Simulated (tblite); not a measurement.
**C4H8AlNO2: geometry relaxation**

The run: geometry relaxation of C4H8AlNO2, SMILES C[NH][Al]1[CH2]OC=C[O]1. Method and program: GFN2-xTB geometry optimisation, gas phase (tblite 0.8.0).

It belongs to a series of runs on one base structure; here: B replaced by Al.

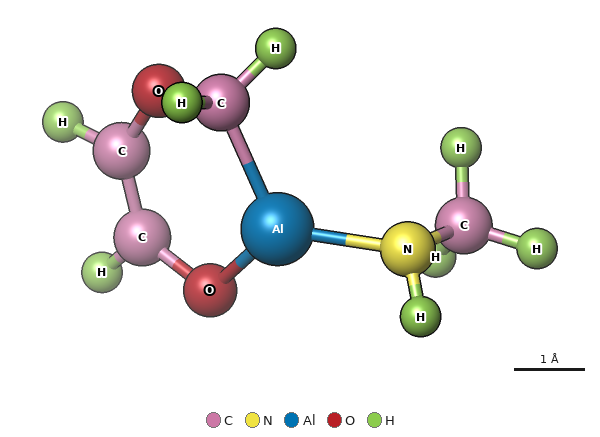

Fig. 1: The structure as given in the input (ball-and-stick view, seen at a tilt). Sticks mark near contacts.

**Results in brief**

```json
{"quantity": "outcome", "value": "converged"}
{"quantity": "total energy", "value": "−674.3138 eV"}
{"quantity": "hardware", "value": "1 CPU thread, shared host"}
{"quantity": "wall time", "value": "2.1 s"}
{"quantity": "peak memory", "value": "0.18 GiB"}
```

**Input file**
```
{"job": {"kind": "relax", "xc": "GFN2-xTB", "basis": "xTB"}, "charge": 0, "multiplicity": 1}
C     -2.603700    -0.594600    -0.247000
N     -2.002400     0.557300    -0.943500
Al    -0.092100     0.568600    -0.695700
C      0.708400     1.458800     0.921100
O      1.756500     0.633200     1.302500
C      2.402800    -0.371000     0.675200
C      2.116900    -0.999400    -0.434100
O      1.043100    -0.779700    -1.257300
H     -2.071100    -1.544300    -0.461900
H     -3.686100    -0.623400    -0.555200
H     -2.527700    -0.350800     0.842800
H     -2.249100     0.528700    -1.934900
H      1.115300     2.453800     0.630100
H     -0.054200     1.598600     1.709200
H      3.338300    -0.720000     1.181600
H      2.797500    -1.806700    -0.744200
```

The first line tells a small driver script what to run in tblite; the rest is the geometry in Å.

Command:
```bash
OMP_NUM_THREADS=1 python <driver script> task.json out
```

**What the program printed**
```
step      E/eV     max force
  0    -673.20216    2.730
  1    -673.56379    1.700
  2    -673.79942    1.862
  3    -673.87290    0.893
  4    -673.91734    0.657
  5    -673.94990    0.424
  6    -673.96876    0.425
  7    -673.98495    0.281
  8    -673.99367    0.222
  9    -674.00147    0.261
 10    -674.00630    0.174
 11    -674.00947    0.130
 12    -674.01234    0.119
 13    -674.01584    0.201
 14    -674.01984    0.225
 15    -674.02347    0.141
 16    -674.02634    0.130
 17    -674.02902    0.181
 18    -674.03180    0.179
 19    -674.03438    0.152
 20    -674.03664    0.133
 21    -674.03872    0.123
 22    -674.04111    0.152
 23    -674.04439    0.192
 24    -674.04915    0.208
 25    -674.05523    0.204
 26    -674.06290    0.242
 27    -674.07112    0.215
 28    -674.08117    0.247
 29    -674.09192    0.269
 30    -674.10357    0.214
 31    -674.10956    0.398
 32    -674.11724    0.207
 33    -674.12616    0.166
 34    -674.13608    0.182
 35    -674.14257    0.220
 36    -674.14727    0.226
 37    -674.15314    0.184
 38    -674.15733    0.203
 39    -674.16211    0.164
 40    -674.16398    0.124
 41    -674.16593    0.088
 42    -674.16772    0.084
 43    -674.16900    0.086
 44    -674.17004    0.085
 45    -674.17116    0.122
 46    -674.17269    0.099
 47    -674.17434    0.081
 48    -674.17578    0.090
 49    -674.17662    0.082
 50    -674.17816    0.103
 51    -674.17942    0.091
 52    -674.18025    0.052
 53    -674.18057    0.054
 54    -674.18084    0.047
 55    -674.18120    0.042
 56    -674.18180    0.051
 57    -674.18211    0.053
 58    -674.18254    0.051
 59    -674.18305    0.056
 60    -674.18373    0.062
 61    -674.18440    0.058
 62    -674.18501    0.048
 63    -674.18563    0.050
 64    -674.18638    0.054
 65    -674.18713    0.055
 66    -674.18761    0.038
 67    -674.18785    0.035
 68    -674.18804    0.034
 69    -674.18828    0.035
 70    -674.18862    0.039
 71    -674.18904    0.038
 72    -674.18949    0.048
 73    -674.18995    0.050
 74    -674.19050    0.058
 75    -674.19119    0.061
 76    -674.19227    0.070
 77    -674.19316    0.082
 78    -674.19394    0.083
 79    -674.19525    0.091
 80    -674.19688    0.121
 81    -674.19780    0.173
 82    -674.19980    0.108
 83    -674.20069    0.060
 84    -674.20160    0.095
 85    -674.20272    0.092
 86    -674.20402    0.069
 87    -674.20470    0.069
 88    -674.20529    0.093
 89    -674.20595    0.068
 90    -674.20658    0.049
 91    -674.20727    0.048
 92    -674.20762    0.046
 93    -674.20839    0.051
 94    -674.20910    0.061
 95    -674.20953    0.113
 96    -674.21033    0.079
 97    -674.21104    0.063
 98    -674.21198    0.073
 99    -674.21262    0.065
100    -674.21339    0.113
101    -674.21453    0.098
102    -674.21594    0.078
103    -674.21739    0.078
104    -674.21881    0.088
105    -674.22069    0.098
106    -674.20514    0.491
107    -674.22203    0.086
108    -674.22262    0.066
109    -674.22350    0.046
110    -674.22412    0.082
111    -674.22450    0.059
112    -674.22551    0.054
113    -674.22618    0.079
114    -674.22783    0.150
115    -674.23100    0.170
116    -674.23767    0.332
117    -674.24588    0.343
118    -674.25842    0.298
119    -674.25814    0.585
120    -674.18296    1.661
121    -674.27281    0.257
122    -674.27826    0.239
123    -674.28277    0.217
124    -674.29211    0.286
125    -674.29438    0.115
126    -674.29586    0.187
127    -674.29493    0.292
128    -674.29756    0.115
129    -674.29841    0.156
130    -674.29933    0.129
131    -674.30110    0.172
132    -674.30202    0.063
133    -674.30261    0.054
134    -674.30319    0.055
135    -674.30373    0.077
136    -674.30433    0.063
137    -674.30498    0.057
138    -674.30556    0.060
139    -674.30618    0.077
140    -674.30690    0.080
141    -674.30749    0.055
142    -674.30793    0.053
143    -674.30818    0.060
144    -674.30860    0.062
145    -674.30904    0.067
146    -674.30960    0.075
147    -674.31020    0.080
148    -674.31082    0.076
149    -674.31136    0.060
150    -674.31184    0.052
151    -674.31227    0.045
152    -674.31267    0.038
153    -674.31298    0.034
154    -674.31312    0.024
155    -674.31318    0.024
156    -674.31321    0.015
157    -674.31325    0.016
158    -674.31330    0.019
159    -674.31334    0.016
160    -674.31337    0.014
161    -674.31339    0.013
162    -674.31342    0.017
163    -674.31347    0.021
164    -674.31353    0.025
165    -674.31361    0.022
166    -674.31369    0.019
167    -674.31374    0.016
168    -674.31378    0.013
169    -674.31380    0.014
170    -674.31382    0.010
```

**Trajectory as extended XYZ (Å, eV, eV/Å), 7 of the 171 frames kept, from step=0 to step=170**
```
16
Properties=species:S:1:pos:R:3:forces:R:3 step=0 energy=-673.20216
C    -2.6037   -0.5946   -0.2470   -0.4890   0.4910   0.1070
N    -2.0024    0.5573   -0.9435    1.9990  -0.1710  -0.1690
Al   -0.0921    0.5686   -0.6957   -0.9070  -1.6030  -0.9380
C     0.7084    1.4588    0.9211   -0.7220   0.2440  -1.9210
O     1.7565    0.6332    1.3025    1.3040   0.0650   2.3970
C     2.4028   -0.3710    0.6752    0.8380   0.0230   0.6290
C     2.1169   -0.9994   -0.4341    0.0780  -1.1240  -1.4080
O     1.0431   -0.7797   -1.2573   -1.1970   1.7000   0.9190
H    -2.0711   -1.5443   -0.4619   -0.6170   0.3190   0.1970
H    -3.6861   -0.6234   -0.5552    0.9300  -0.3370   0.4480
H    -2.5277   -0.3508    0.8428   -0.1400  -0.4680  -0.7880
H    -2.2491    0.5287   -1.9349   -0.1160   0.0200   0.2000
H     1.1153    2.4538    0.6301   -0.0570  -0.0550   0.4260
H    -0.0542    1.5986    1.7092    0.5750  -0.1350   0.1010
H     3.3383   -0.7200    1.1816   -1.0400   0.7250  -0.0420
H     2.7975   -1.8067   -0.7442   -0.4390   0.3050  -0.1580
16
Properties=species:S:1:pos:R:3:forces:R:3 step=28 energy=-674.08117
C    -2.7620   -0.5943   -0.3142    0.0750  -0.0380   0.0410
N    -1.8689    0.3353   -1.0229   -0.1560  -0.0230  -0.0490
Al   -0.1296    0.3372   -0.6286   -0.1220  -0.0790  -0.1740
C     0.7323    1.3749    0.8742    0.1960   0.0030   0.1060
O     1.8382    0.6419    1.4318    0.0270  -0.1250  -0.0770
C     2.5229   -0.2839    0.7152    0.0710  -0.1070  -0.0550
C     2.2246   -0.9295   -0.4123   -0.0100   0.0450   0.1510
O     1.0600   -0.7495   -1.1267    0.0170   0.0350   0.2160
H    -2.5895   -1.6370   -0.6077   -0.1620   0.0780  -0.0460
H    -3.8148   -0.3407   -0.4770    0.1720  -0.0080  -0.0060
H    -2.5474   -0.5247    0.7537   -0.0280  -0.0050   0.0020
H    -2.2966    0.6107   -1.9018    0.1810  -0.0380   0.0910
H     1.1640    2.3300    0.5325   -0.1130   0.1530  -0.0940
H     0.1230    1.6235    1.7504   -0.1210   0.0100  -0.0530
H     3.4466   -0.4941    1.2357    0.0630  -0.1310  -0.0640
H     2.8897   -1.6909   -0.8138   -0.0890   0.2300   0.0110
16
Properties=species:S:1:pos:R:3:forces:R:3 step=57 energy=-674.18211
C    -3.0116   -0.5718   -0.3756   -0.0120   0.0140   0.0030
N    -1.8332    0.0499   -0.9769   -0.0140   0.0060  -0.0110
Al   -0.1376    0.1042   -0.4524    0.0010   0.0050  -0.0050
C     0.7759    1.3218    0.8974    0.0170  -0.0060   0.0080
O     1.9031    0.6411    1.4800    0.0210   0.0250   0.0110
C     2.6985   -0.1557    0.7162   -0.0160  -0.0110   0.0120
C     2.3713   -0.8830   -0.3473    0.0000   0.0020  -0.0240
O     1.1129   -0.9345   -0.8824    0.0020  -0.0160   0.0130
H    -3.3758   -1.4105   -0.9782    0.0000   0.0310   0.0180
H    -3.8253    0.1522   -0.2618    0.0230  -0.0100  -0.0200
H    -2.7499   -0.9480    0.6109    0.0150  -0.0150   0.0120
H    -2.0820    0.4327   -1.8822   -0.0030  -0.0130  -0.0210
H     1.1595    2.2478    0.4336   -0.0490   0.0100  -0.0180
H     0.1776    1.6446    1.7565    0.0170  -0.0190   0.0190
H     3.7011   -0.2012    1.1191   -0.0100  -0.0100   0.0030
H     3.1079   -1.4806   -0.8684    0.0080   0.0060   0.0000
16
Properties=species:S:1:pos:R:3:forces:R:3 step=85 energy=-674.20272
C    -3.0250   -0.4422   -0.3688    0.0160  -0.0070  -0.0650
N    -1.7714   -0.1113   -1.0476   -0.0390  -0.0180   0.0280
Al   -0.1027   -0.0487   -0.4404   -0.0160   0.0070   0.0180
C     0.6888    1.2066    0.9477    0.0020   0.0060  -0.0190
O     2.0354    0.8664    1.3188   -0.0840   0.0070  -0.0380
C     2.7660   -0.0496    0.6366   -0.0150   0.0210   0.0360
C     2.4361   -0.8979   -0.3313   -0.0190   0.0270  -0.0330
O     1.1889   -1.0171   -0.8956   -0.0220  -0.0080   0.0280
H    -3.6156   -1.1474   -0.9606    0.0240  -0.0020  -0.0160
H    -3.6396    0.4432   -0.1833    0.0110   0.0440  -0.0220
H    -2.8040   -0.9082    0.5878    0.0480   0.0100   0.0520
H    -1.9699    0.2091   -1.9897   -0.0060  -0.0170   0.0250
H     0.7192    2.2416    0.5559    0.0010  -0.0340   0.0420
H     0.1304    1.2776    1.8942    0.0360  -0.0170  -0.0360
H     3.7784   -0.0466    1.0126    0.0590  -0.0170   0.0220
H     3.1774   -1.5667   -0.7477    0.0050  -0.0040  -0.0210
16
Properties=species:S:1:pos:R:3:forces:R:3 step=113 energy=-674.22618
C    -2.9478   -0.2378   -0.3440   -0.0240  -0.0010  -0.0010
N    -1.7529   -0.1743   -1.1814    0.0140  -0.0360   0.0310
Al   -0.0941   -0.1147   -0.5487   -0.0110  -0.0140  -0.0120
C     0.5821    1.0240    0.9905   -0.0750  -0.0170   0.0060
O     2.0135    1.0907    1.0248    0.0580  -0.0170   0.0150
C     2.7723    0.0683    0.5522    0.0120  -0.0020   0.0010
C     2.4725   -0.8771   -0.3327    0.0100  -0.0110  -0.0780
O     1.2681   -0.9955   -0.9810    0.0050  -0.0010   0.0080
H    -3.5671   -1.0999   -0.6086    0.0100  -0.0180   0.0330
H    -3.5629    0.6618   -0.4389    0.0140   0.0290  -0.0110
H    -2.6414   -0.3365    0.6973   -0.0360   0.0220  -0.0220
H    -2.0176   -0.1558   -2.1588    0.0660  -0.0110  -0.0100
H     0.2564    2.0709    0.9885   -0.0140   0.0190   0.0240
H     0.2439    0.6072    1.9574    0.0190   0.0450   0.0250
H     3.7721    0.1184    0.9638   -0.0380  -0.0100   0.0090
H     3.1953   -1.6406   -0.5918   -0.0090   0.0240  -0.0170
16
Properties=species:S:1:pos:R:3:forces:R:3 step=142 energy=-674.30793
C    -3.0622   -0.0454   -0.4763    0.0050  -0.0240   0.0190
N    -1.7491   -0.4608   -0.9494    0.0290  -0.0080   0.0300
Al   -0.1029   -0.1825   -0.3531   -0.0030  -0.0080   0.0010
C     0.6104    0.8637    1.2264   -0.0160  -0.0290   0.0040
O     2.0442    0.8266    1.3166   -0.0160   0.0170   0.0120
C     2.8197    0.0672    0.5033    0.0030   0.0030  -0.0080
C     2.5170   -0.6789   -0.5536    0.0010  -0.0140  -0.0070
O     1.2559   -0.8573   -1.0672   -0.0180   0.0130   0.0100
H    -3.7082   -0.9113   -0.3000    0.0060   0.0240   0.0300
H    -3.5613    0.6112   -1.1960    0.0150   0.0050  -0.0070
H    -2.9467    0.4962    0.4614   -0.0050   0.0040  -0.0230
H    -1.8340   -1.0449   -1.7745   -0.0110   0.0100  -0.0510
H     0.3386    1.9322    1.2269    0.0120  -0.0180  -0.0080
H     0.2301    0.4711    2.1867    0.0000   0.0110   0.0000
H     3.8508    0.1414    0.8212   -0.0070   0.0100  -0.0050
H     3.2901   -1.2195   -1.0840    0.0040   0.0040   0.0040
16
Properties=species:S:1:pos:R:3:forces:R:3 step=170 energy=-674.31382
C    -3.0173    0.0087   -0.4682    0.0040  -0.0030  -0.0060
N    -1.7490   -0.4942   -0.9786   -0.0040  -0.0020   0.0010
Al   -0.1021   -0.2595   -0.3687    0.0000   0.0010   0.0020
C     0.5647    0.7819    1.2331   -0.0050  -0.0020  -0.0080
O     1.9983    0.8650    1.2786    0.0050  -0.0050  -0.0020
C     2.8044    0.1108    0.4897    0.0020   0.0000   0.0010
C     2.5322   -0.6728   -0.5484   -0.0040   0.0060  -0.0010
O     1.2804   -0.8992   -1.0668   -0.0010   0.0000   0.0000
H    -3.6904   -0.8096   -0.1941    0.0020   0.0010   0.0030
H    -3.5236    0.6371   -1.2072   -0.0020   0.0040   0.0030
H    -2.8268    0.6088    0.4200    0.0020   0.0000   0.0030
H    -1.8923   -1.0587   -1.8091    0.0020  -0.0020  -0.0020
H     0.2127    1.8244    1.2749    0.0000   0.0030  -0.0020
H     0.2440    0.3323    2.1900   -0.0040  -0.0010   0.0030
H     3.8317    0.2357    0.8033    0.0030   0.0000   0.0040
H     3.3255   -1.2019   -1.0599   -0.0010   0.0010   0.0020
```

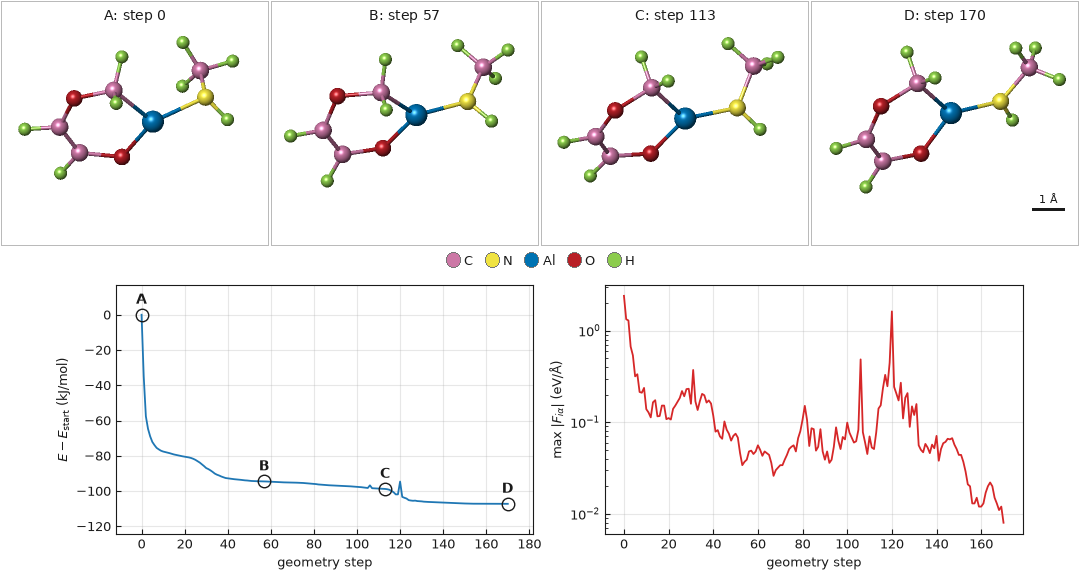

Fig. 2: Frames of the relaxation (ball-and-stick view, seen at a tilt) above the curves, on which the letters mark them (steps are counted from 0).

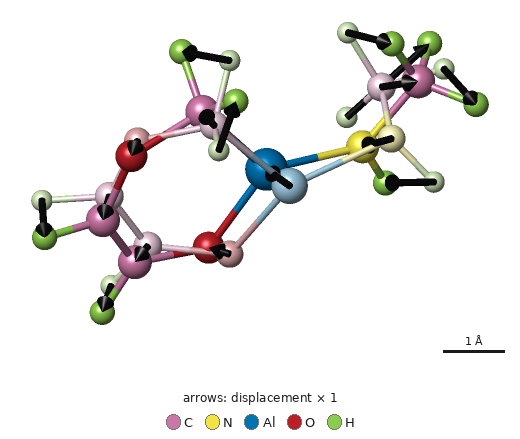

Fig. 3: Start (faint) and end (solid) with the displacements as black arrows, at true length (ball-and-stick view, seen at a tilt). The two geometries are laid on each other by the best rigid fit. H9 moves most after the best rigid fit: 1.89 Å. By element the largest moves are H 1.89 Å, N 1.09 Å, Al 0.92 Å, C 0.81 Å, O 0.41 Å. Among the contacts that change: Al3–O8 1.850 → 1.676 Å, N2–Al3 1.926 → 1.772 Å, C4–O5 1.388 → 1.437 Å, C6–H15 1.120 → 1.081 Å. Among the angles that change: C1–N2–Al3 110.4° → 130.0°, N2–Al3–C4 120.0° → 130.3°, C4–O5–C6 132.6° → 122.8°. The energy falls by 107.3 kJ/mol in 170 geometry steps. The largest force component goes from 2.4 to 0.008 eV/Å. (Atoms are counted from 1 in the order of the input.)

Hardware: one thread of Arm Neoverse N1. The machine was shared with other jobs.
